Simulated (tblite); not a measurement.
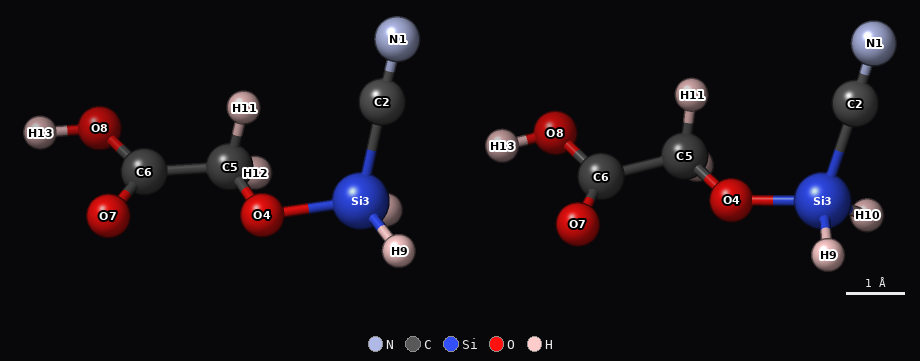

Two geometries of C3H5NO3Si, drawn at one scale. One is the start of a relaxation, the other its converged end. A ball-and-stick model, seen from a free direction.

Level of theory: GFN2-xTB geometry optimisation, gas phase in tblite 0.8.0. 

Which of the two is the end point?

The right one is the relaxed one. H9 moves most after the best rigid fit: 0.57 Å. By element the largest moves are H 0.57 Å, O 0.46 Å, N 0.32 Å, C 0.30 Å, Si 0.07 Å. Near-neighbour distances that change, for instance: Si3–O4 1.741 → 1.616 Å, O8–H13 1.044 → 0.971 Å, C6–O7 1.266 → 1.195 Å, C6–O8 1.382 → 1.339 Å. Among the angles between lasting bonds that change: Si3–O4–C5 105.2° → 133.0°, C5–C6–O8 122.5° → 110.3°, C6–O8–H13 121.1° → 110.4°. Over 72 geometry steps the energy falls by 1.150 eV. Cost: 0.71 s on 1 thread of Arm Neoverse N1 (shared host).
